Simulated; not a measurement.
# Emission and its phonon sideband

A model of a colour centre with displaced harmonic modes; the modes are chosen for illustration and stand for no material. The left panel shows six vibrations and how strongly an electronic transition excites each, the right one the spectrum that follows at 0 K. The transition without any vibration lies at 3.271 eV (dashed).

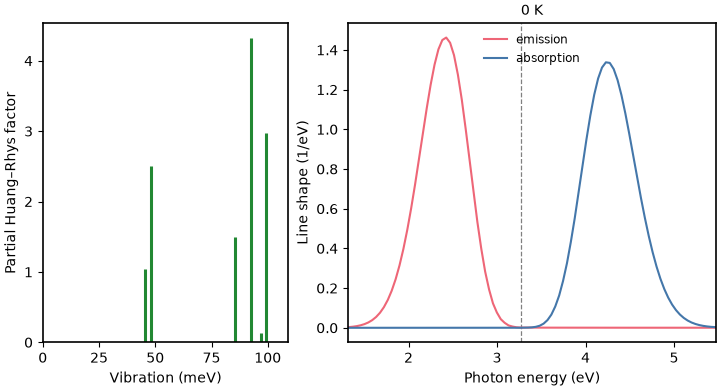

The Huang–Rhys factors add up to 12.45, the mean number of quanta that the transition leaves behind at low temperature. The mode at 92.6 meV carries the largest part of the relaxation energy, which is 1.00 eV in all. At absolute zero the zero-phonon line has a share exp(−12.45) = 3.9 × 10⁻⁶ of the line shape, before the factor of the photon energy that emission and absorption add, so the spectrum is all sideband. Emission peaks at 2.426 eV and absorption at 4.230 eV, on either side of the zero-phonon line.

Values given without a source come from calculations.

The run (sum-sidebands (post-processing)) took 0.44 s on 1 thread of Arm Neoverse N1, shared host.
